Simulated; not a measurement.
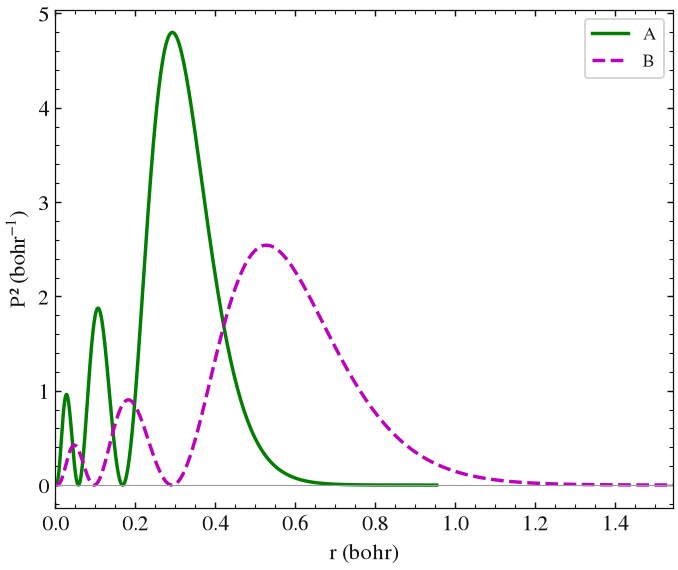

Two nuclei with the same 41 electrons, [Kr] 4d5 (high spin), were computed: Am⁵⁴⁺; Eu²²⁺. Computed with the in-house radial solver: scalar-relativistic Kohn-Sham, PBEsol, spin-polarised, spherical densities, point nucleus.

The plot shows P² of the 4p up orbital in both runs (large components where relativistic).

**Which curve belongs to which run?**

A is Am⁵⁴⁺ (⟨r⟩ = 0.297 bohr, eigenvalue −3634 eV); B is Eu²²⁺ (⟨r⟩ = 0.552 bohr, eigenvalue −828.2 eV). The larger nuclear charge pulls the orbital in.

Time and hardware: of two timed runs behind this, the shorter took 0.19 s of wall time and the longer 2.8 s, on one thread of Arm Neoverse V2. The hosts were shared with other jobs.
